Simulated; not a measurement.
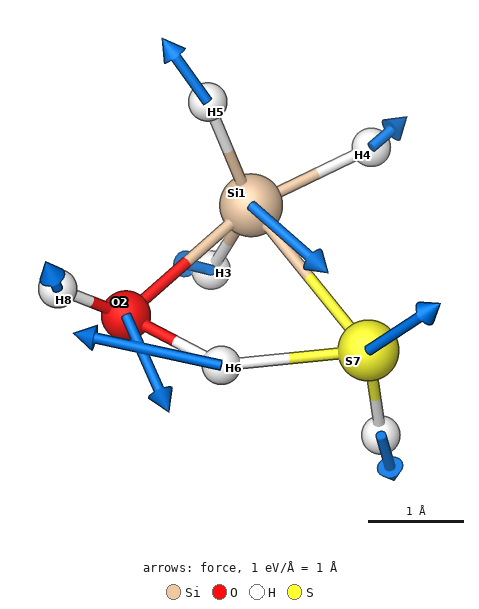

Starting geometry of SiH6SO with the computed forces as blue arrows. The picture is a ball-and-stick view, seen at a tilt.

The reaction that was planned forms Si1–S7, O2–H6 and breaks Si1–O2, H6–S7 (atoms numbered from 1 in input order).

Method: RKS PBE0-D4/def2-SVP. Settings: held fixed: the distance between atoms 1 (Si) and 7 (S), the distance between atoms 2 (O) and 6 (H), the distance between atoms 1 (Si) and 2 (O), the distance between atoms 6 (H) and 7 (S), counting from 1; force threshold 0.04 eV/Å; at most 150 steps.

> Is this structure relaxed? If not, where do the atoms go?

It isn't relaxed: the largest force vector, on an H atom, is 1.62 eV/Å. The final displacements have little in common with the starting forces (cosine between the two patterns 0.23). An H atom moves most after the best rigid fit: 0.33 Å. Largest moves by element: H 0.33 Å, S 0.10 Å, Si 0.07 Å, O 0.06 Å. Some distances before and after: H–Si 1.462 → 1.504 Å, H–S 1.324 → 1.351 Å, H–Si 1.489 → 1.515 Å, H–O 0.959 → 0.967 Å. Bond angles that change, for instance: H–Si–H 138.7° → 119.1°, H–Si–S 107.7° → 122.0°, Si–O–H 126.0° → 113.8°. Over 6 geometry steps the energy falls by 4.90 kcal/mol. Largest force component left free by the constraints: 0.88 eV/Å at the start, 0.018 eV/Å at the end. The run took 11 s on 2 threads of Arm Neoverse V2 (shared host).
